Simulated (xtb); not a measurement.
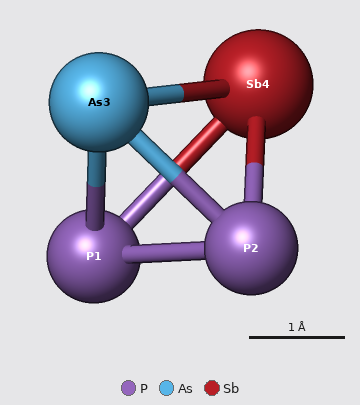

**Figure 1.** The starting structure (ball-and-stick view, seen at a tilt; atoms are numbered from 1 in the order of the input). Sticks mark near contacts.

## Geometry relaxation, with input and output: SbAsP$_{2}$ (part 1 of 3)

System: SbAsP$_{2}$ (PPAsSb tetrahedron).
Method: GFN1-xTB (xtb 6.7.1).

The input (mol.coord)
```
$coord
     -2.297547919581      0.901626128581     -1.021907196414  p
     -0.565765104452     -1.627186474132      1.851478067863  p
      1.344067706140      2.073105147759      1.219043425735  as
      1.704797526070     -1.405389318884     -2.144839151450  sb
$end
```

Run on 1 thread of Intel Xeon @ 2.50GHz (Skylake/Cascade Lake), 189 GiB of memory available, shared host.

Launched with:
```bash
xtb --uhf 0 --gfn 1 --ohess crude -P 1 -- mol.coord > mol.out 2> xtb.err
```

Output
```
* xtb version 6.7.1
   ID    Z sym.   atoms
    1   15 p      1, 2
    2   33 as     3
    3   51 sb     4

           -------------------------------------------------
          |                Calculation Setup                |
           -------------------------------------------------

          program call               : xtb --uhf 0 --gfn 1 --ohess crude -P 1 -- mol.coord
          coordinate file            : mol.coord
          omp threads                :                     1

           -------------------------------------------------
          |                 G F N 1 - x T B                 |
           -------------------------------------------------

      * Hamiltonian:
        H0-scaling (s, p, d)           1.850000    2.250000    2.000000
        zeta-weighting                 0.000000
      * Dispersion:
        s8                             2.400000
        a1                             0.630000
        a2                             5.000000
        s9                             0.000000
      * Repulsion:
        kExp                           1.500000
        rExp                           1.000000
      * Coulomb:
        alpha                          2.000000
        third order                    atomic
        anisotropic                    false
      * Halogen bond correction:
        rad-scale                      1.300000
        damping                        0.440000

          ...................................................
          :                      SETUP                      :
          :.................................................:
          :  # basis functions                  40          :
          :  # atomic orbitals                  36          :
          :  # shells                           12          :
          :  # electrons                        20          :
          :  # halogen bonds                     0          :
          :  max. iterations                   250          :
          :  Hamiltonian                  GFN1-xTB          :
          :  restarted?                      false          :
          :  GBSA solvation                  false          :
          :  PC potential                    false          :
          :  electronic temp.          300.0000000     K    :
          :  accuracy                    1.0000000          :
          :  -> integral cutoff          0.2500000E+02      :
          :  -> integral neglect         0.1000000E-07      :
          :  -> SCF convergence          0.1000000E-05 Eh   :
          :  -> wf. convergence          0.2000000E-04 e    :
          :  Broyden damping             0.4000000          :
          :  net charge                          0          :
          :  unpaired electrons                  0          :
          ...................................................

 iter      E             dE          RMSdq      gap      omega  full diag
   1    -10.1114591 -0.101115E+02  0.263E+00    3.18       0.0  T
   2     -9.7921377  0.319321E+00  0.761E+00    2.36       1.0  T
   3    -10.1374470 -0.345309E+00  0.280E+00    2.98       1.0  T
   4    -10.1345959  0.285103E-02  0.179E+00    3.12       1.0  T
   5    -10.1698710 -0.352751E-01  0.635E-01    3.14       1.0  T
   6    -10.1744203 -0.454933E-02  0.257E-01    3.17       1.0  T
   7    -10.1750051 -0.584766E-03  0.898E-02    3.15       1.0  T
   8    -10.1750524 -0.472655E-04  0.349E-02    3.15       1.4  T
   9    -10.1750616 -0.924391E-05  0.160E-03    3.15      31.3  T
  10    -10.1750616 -0.633606E-08  0.117E-03    3.15      42.7  T
  11    -10.1750616 -0.102073E-07  0.160E-05    3.15    3133.3  T
  12    -10.1750616 -0.205524E-11  0.210E-06    3.15   23833.0  T

   *** convergence criteria satisfied after 12 iterations ***

         #    Occupation            Energy/Eh            Energy/eV
      -------------------------------------------------------------
         1        2.0000           -0.8194006             -22.2970
       ...           ...                  ...                  ...
         4        2.0000           -0.6478932             -17.6301
         5        2.0000           -0.3970565             -10.8045
         6        2.0000           -0.3898067             -10.6072
         7        2.0000           -0.3838760             -10.4458
         8        2.0000           -0.3729526             -10.1486
         9        2.0000           -0.3542928              -9.6408
        10        2.0000           -0.3481585              -9.4739 (HOMO)
        11                         -0.2323997              -6.3239 (LUMO)
        12                         -0.2280897              -6.2066
        13                         -0.2242329              -6.1017
        14                         -0.1474272              -4.0117
        15                         -0.1228333              -3.3425
       ...                                ...                  ...
        36                          1.1123824              30.2695
      -------------------------------------------------------------
                  HL-Gap            0.1157588 Eh            3.1500 eV
             Fermi-level           -0.2902791 Eh           -7.8989 eV

 SCC (total)                   0 d,  0 h,  0 min,  0.021 sec
 SCC setup                      ...        0 min,  0.000 sec (  0.756%)
 Dispersion                     ...        0 min,  0.000 sec (  0.202%)
 classical contributions        ...        0 min,  0.000 sec (  0.089%)
 integral evaluation            ...        0 min,  0.005 sec ( 26.332%)
 iterations                     ...        0 min,  0.007 sec ( 35.768%)
 molecular gradient             ...        0 min,  0.007 sec ( 33.709%)
 printout                       ...        0 min,  0.001 sec (  3.017%)

         :::::::::::::::::::::::::::::::::::::::::::::::::::::
         ::                     SUMMARY                     ::
         :::::::::::::::::::::::::::::::::::::::::::::::::::::
         :: total energy             -10.149216920671 Eh    ::
         :: gradient norm              0.037001200729 Eh/a0 ::
         :: HOMO-LUMO gap              3.149956684641 eV    ::
         ::.................................................::
         :: SCC energy               -10.175061632225 Eh    ::
         :: -> electrostatic           0.003695801875 Eh    ::
         :: repulsion energy           0.028635850986 Eh    ::
         :: dispersion energy         -0.002791139431 Eh    ::
         :: halogen bond corr.         0.000000000000 Eh    ::
         :: add. restraining           0.000000000000 Eh    ::
         :: total charge               0.000000000000 e     ::
         :::::::::::::::::::::::::::::::::::::::::::::::::::::

      -----------------------------------------------------------
     |                   =====================                   |
     |                        A N C O P T                        |
     |                   =====================                   |
     |               Approximate Normal Coordinate               |
     |                Rational Function Optimizer                |
      -----------------------------------------------------------
      -----------------------------------------------------------
     |                   =====================                   |
     |                        A N C O P T                        |
     |                   =====================                   |
     |               Approximate Normal Coordinate               |
     |                Rational Function Optimizer                |
      -----------------------------------------------------------

          ...................................................
          :                      SETUP                      :
          :.................................................:
          :   optimization level             crude          :
          :   max. optcycles                   200          :
          :   ANC micro-cycles                  20          :
          :   degrees of freedom                 6          :
          :.................................................:
          :   RF solver                   davidson          :
          :   write xtbopt.log                true          :
          :   linear?                        false          :
          :   energy convergence         0.5000000E-03 Eh   :
          :   grad. convergence          0.1000000E-01 Eh/α :
          :   maxmium RF displ.          1.0000000          :
          :   Hlow (freq-cutoff)         0.1000000E-01      :
          :   Hmax (freq-cutoff)         5.0000000          :
          :   S6 in model hess.         20.0000000          :
          ...................................................

generating ANC from exact Hessian ...
Using Lindh-Hessian (1995)
 Shifting diagonal of input Hessian by    0.0000000000000000
 Lowest  eigenvalues of input Hessian
    0.000000    0.000000    0.000000    0.000000    0.000000    0.000000
    0.021188    0.027886    0.062100    0.074575    0.116432    0.200854
 Highest eigenvalues
    0.021188    0.027886    0.062100    0.074575    0.116432    0.200854

........................................................................
.............................. CYCLE    1 ..............................
........................................................................

 iter      E             dE          RMSdq      gap      omega  full diag
   1    -10.1750616 -0.101751E+02  0.133E-07    3.15       0.0  T
   2    -10.1750616 -0.177636E-14  0.282E-07    3.15  100000.0  T
   3    -10.1750616  0.532907E-14  0.431E-08    3.15  100000.0  T
     SCC iter.                  ...        0 min,  0.002 sec
     gradient                   ...        0 min,  0.008 sec
 * total energy  :   -10.1492169 Eh     change       -0.3375078E-13 Eh
   gradient norm :     0.0370012 Eh/α   predicted     0.0000000E+00 (-100.00%)
   displ. norm   :     0.4224581 α      lambda       -0.1389549E-01
   maximum displ.:     0.2581708 α      in ANC's #2, #4, #5, ...

........................................................................
.............................. CYCLE    2 ..............................
........................................................................

 iter      E             dE          RMSdq      gap      omega  full diag
   1    -10.1671633 -0.101672E+02  0.425E-01    2.81       0.0  T
   2    -10.1654853  0.167804E-02  0.465E-01    2.80       1.0  T
   3    -10.1649844  0.500837E-03  0.451E-01    2.81       1.0  T
   4    -10.1672287 -0.224428E-02  0.652E-02    2.81       1.0  T
   5    -10.1672678 -0.390419E-04  0.108E-02    2.81       4.6  T
   6    -10.1672683 -0.569769E-06  0.811E-03    2.81       6.2  T
   7    -10.1672688 -0.475518E-06  0.439E-03    2.81      11.4  T
   8    -10.1672689 -0.128529E-06  0.701E-05    2.81     713.0  T
   9    -10.1672689 -0.266294E-10  0.401E-05    2.81    1245.9  T
     SCC iter.                  ...        0 min,  0.005 sec
     gradient                   ...        0 min,  0.008 sec
 * total energy  :   -10.1448708 Eh     change        0.4346098E-02 Eh
   gradient norm :     0.0479192 Eh/α   predicted    -0.8187716E-02 (-288.39%)
   displ. norm   :     0.2964740 α      lambda       -0.1234934E-01
   maximum displ.:     0.2722436 α      in ANC's #2, #4, #3, ...

........................................................................
.............................. CYCLE    3 ..............................
........................................................................

 iter      E             dE          RMSdq      gap      omega  full diag
   1    -10.1699014 -0.101699E+02  0.244E-01    3.03       0.0  T
   2    -10.1695061  0.395302E-03  0.258E-01    3.03       1.0  T
   3    -10.1695744 -0.683162E-04  0.234E-01    3.03       1.0  T
   4    -10.1694511  0.123261E-03  0.197E-01    3.02       1.0  T
   5    -10.1699448 -0.493660E-03  0.230E-02    3.03       2.2  T
   6    -10.1699499 -0.506908E-05  0.381E-03    3.03      13.1  T
   7    -10.1699499 -0.316527E-07  0.293E-03    3.03      17.1  T
   8    -10.1699500 -0.685237E-07  0.304E-05    3.03    1643.2  T
   9    -10.1699500 -0.442846E-11  0.160E-05    3.03    3127.5  T
     SCC iter.                  ...        0 min,  0.004 sec
     gradient                   ...        0 min,  0.009 sec
 * total energy  :   -10.1503872 Eh     change       -0.5516359E-02 Eh
   gradient norm :     0.0277938 Eh/α   predicted    -0.6717406E-02 (  21.77%)
   displ. norm   :     0.3823736 α      lambda       -0.9386741E-02
   maximum displ.:     0.3105604 α      in ANC's #3, #1, #4, ...

........................................................................
.............................. CYCLE    4 ..............................
........................................................................
```

Timing: the xtb run behind this (4 atoms in its input) needed 0.65 s (wall time) on one thread of Intel Xeon at 2.5 GHz (Skylake/Cascade Lake). The machine was shared, so the time is rough.
